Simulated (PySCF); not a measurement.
## Excited-state calculation of C19H22SSi

The run: excited-state calculation of C19H22SSi, SMILES CSc1ccc([C@@]23[C@@H]4[C@H]5[C@@H](C[C@@H]42)[C@]53C#C[Si](C)(C)C)cc1. Method and program: TDDFT X3LYP/MINI, vertical, gas phase, core orbitals frozen in the response, virtual orbitals cut by energy (PySCF 2.14.0).

The geometry comes from this level: GFN2-xTB.

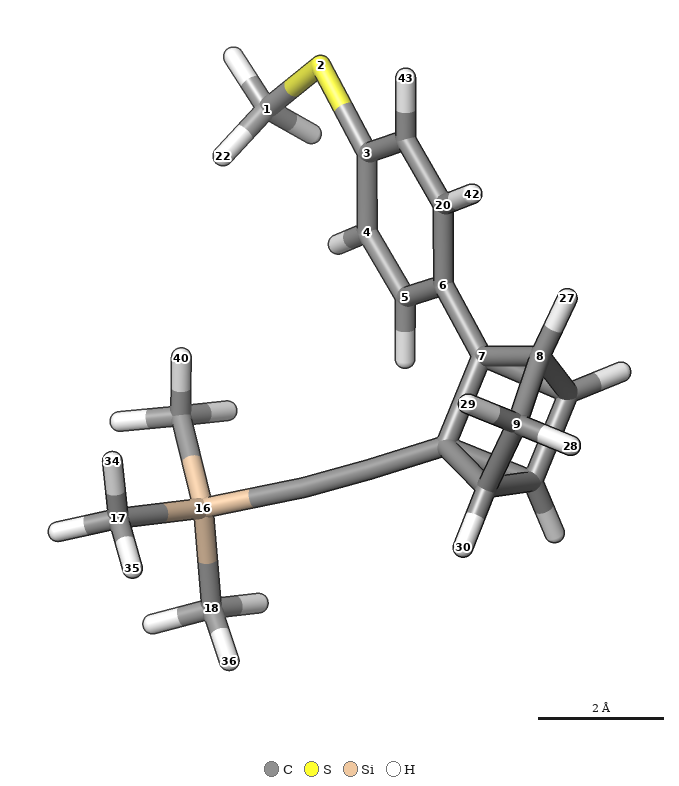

Fig. 1: The structure as given in the input (stick view, seen at a tilt; atoms are numbered from 1 in the order of the input).

Input
```
{"job": {"kind": "uv", "basis": "MINI", "grid": 1, "kgrid": 1, "vcut": 1.5, "nstates": 16, "ntriplets": 0, "tda": false, "delta": ["ip_vertical"], "pop": false, "xc": "X3LYP"}, "charge": 0, "multiplicity": 1}
C      3.891224    -1.337911     3.356041
S      4.419106    -1.964053     1.734853
C      3.308208    -1.185100     0.600227
C      2.394545    -0.206280     0.962819
C      1.566574     0.350667     0.008292
C      1.621321    -0.058140    -1.321714
C      0.708659     0.544392    -2.296075
C      0.751942     0.471615    -3.799739
C     -0.626447     0.250572    -4.368161
C     -1.415785     1.031444    -3.351369
C     -0.614388     2.183894    -2.820802
C      0.834563     1.813578    -3.122147
C     -0.766581     0.923416    -1.987315
C     -1.429245     0.684856    -0.769534
C     -1.964900     0.467013     0.293287
Si    -2.687190     0.079756     1.953897
C     -3.811828    -1.451745     1.800826
C     -3.693677     1.579243     2.566852
C     -1.234457    -0.278636     3.139334
C      2.545629    -1.039476    -1.675708
C      3.380585    -1.593661    -0.729007
H      2.843912    -1.575107     3.518209
H      4.068967    -0.268318     3.424469
H      4.505369    -1.858037     4.084373
H      2.317819     0.136720     1.981930
H      0.861642     1.112747     0.302404
H      1.619056     0.071725    -4.300765
H     -0.731893     0.659662    -5.374751
H     -0.902202    -0.804930    -4.381130
H     -2.490811     1.101559    -3.412420
H     -0.991603     3.172815    -2.634187
H      1.659614     2.498397    -3.195165
H     -4.272801    -1.705053     2.751512
H     -3.248889    -2.317715     1.465693
H     -4.608810    -1.281240     1.083233
H     -4.477040     1.839940     1.861524
H     -3.063529     2.454389     2.694349
H     -4.167987     1.373193     3.522326
H     -0.609183     0.599538     3.271672
H     -0.605283    -1.073601     2.749499
H     -1.585869    -0.584493     4.120875
H      2.606799    -1.379820    -2.698527
H      4.095577    -2.353265    -1.006959
```

The first line tells a small driver script what to run in PySCF; the rest is the geometry in Å.

Machine: 1 CPU thread, shared host.

Command:
```bash
OMP_NUM_THREADS=1 python <driver script> task.json out
```

What the program printed
```
start: PBE on a coarse grid of 35437 points
cycle   1  E = -1413.9280213142  dE =  3.214e+00  |g| = 5.109e-01  |ddm| = 1.089e+01
cycle   2  E = -1413.8315127673  dE =  9.651e-02  |g| = 7.454e-01  |ddm| = 2.212e+00
cycle   3  E = -1413.9871315693  dE = -1.556e-01  |g| = 3.368e-01  |ddm| = 1.463e+00
cycle   4  E = -1414.0218924373  dE = -3.476e-02  |g| = 4.968e-02  |ddm| = 4.663e-01
cycle   5  E = -1414.0224937636  dE = -6.013e-04  |g| = 2.872e-02  |ddm| = 1.360e-01
cycle   6  E = -1414.0227769605  dE = -2.832e-04  |g| = 8.058e-03  |ddm| = 6.193e-02
final grid: 150544 points
cycle   7  E = -1414.8344963778  dE = -2.490e-03  |g| = 2.706e-02  |ddm| = 2.386e-01
cycle   8  E = -1414.8342392781  dE =  2.571e-04  |g| = 3.959e-02  |ddm| = 1.234e-01
cycle   9  E = -1414.8347662437  dE = -5.270e-04  |g| = 1.073e-02  |ddm| = 7.525e-02
cycle  10  E = -1414.8348022285  dE = -3.598e-05  |g| = 3.019e-03  |ddm| = 1.749e-02
cycle  11  E = -1414.8348041571  dE = -1.929e-06  |g| = 8.101e-04  |ddm| = 5.289e-03
cycle  12  E = -1414.8348028233  dE =  1.334e-06  |g| = 2.219e-04  |ddm| = 1.744e-03
cycle  13  E = -1414.8348050923  dE = -2.269e-06  |g| = 7.551e-05  |ddm| = 4.910e-04
converged SCF energy = -1414.8348050923
Vertical ionisation energy (delta-SCF) = 9.2212 eV   <S^2> = 0.756

Static polarisability (au): isotropic 173.945, principal 108.445 179.949 233.442

Singlet excitations
state   eV       nm        f      main configurations
  1   4.6874    264.5   0.01269   H->L+1 0.84
  2   4.9948    248.2   0.39932   H->L 0.89
  3   5.7020    217.4   0.00476   H-1->L 0.84
  4   5.7781    214.6   0.00765   H->L+2 0.88
  5   5.9227    209.3   0.00010   H-1->L+1 0.81
  6   6.0174    206.0   0.02008   H->L+3 0.70, H-1->L+3 0.10
  7   6.1679    201.0   0.01912   H->L+3 0.22, H-1->L+2 0.21, H-1->L+3 0.18
  8   6.2025    199.9   0.02273   H-2->L 0.54, H-1->L+2 0.14, H-4->L+1 0.09
  9   6.3261    196.0   0.00190   H-3->L 0.53, H-4->L+1 0.18
 10   6.4548    192.1   0.03274   H-1->L+3 0.36, H-2->L+2 0.15, H-2->L+1 0.10
 11   6.5677    188.8   0.01714   H-2->L+1 0.53, H-3->L+1 0.23
 12   6.6703    185.9   0.02950   H-2->L+2 0.25, H-2->L+3 0.17, H-3->L+2 0.10
 13   6.7266    184.3   0.05382   H-4->L 0.76
 14   6.9189    179.2   0.00016   H->L+4 0.89
 15   7.1380    173.7   0.05478   H-4->L+1 0.50, H-5->L+1 0.20, H-3->L 0.11
 16   7.1778    172.7   0.09023   H-5->L 0.39, H-3->L+1 0.24, H-2->L+1 0.10
```

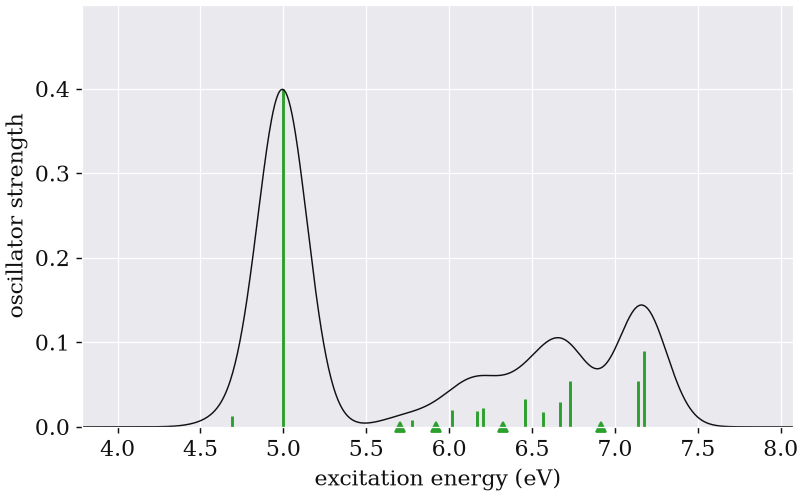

Fig. 2: Computed excitations as sticks (degenerate states added up, dark ones marked on the axis), with a Gaussian envelope of 0.35 eV full width at half maximum, scaled to the tallest. Of the 16 states the lowest lies at 4.69 eV (f = 0.013); the strongest line is at 4.99 eV, or 248 nm (f = 0.399).

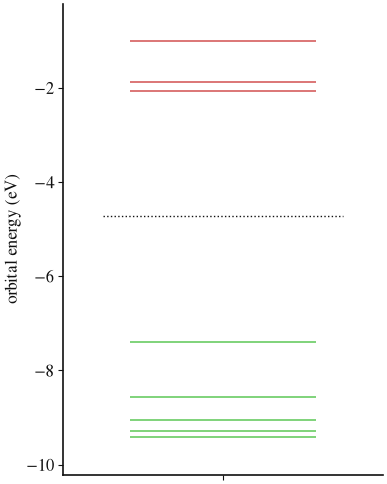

Fig. 3: Orbital energies near the frontier; the dotted line parts filled from empty levels, and levels within 0.02 eV of each other stand side by side. Highest filled −7.39 eV, lowest empty −2.07 eV, 5.32 eV apart.

Key numbers

```tsv
quantity	value
outcome	converged
total energy	−1414.834805 hartree
HOMO	−7.39 eV
LUMO	−2.07 eV
dipole moment	1.62 D
mean polarisability	173.95 a.u.
vertical ionisation energy	9.22 eV
lowest excitation	4.69 eV
wall time	1.9 min
peak memory	0.6 GiB
```

Settings chosen away from the usual ones: X3LYP/MINI; 16 states, virtual cutoff 1.5.

Hardware used: one thread of Arm Neoverse N1. The machine was shared with other jobs.
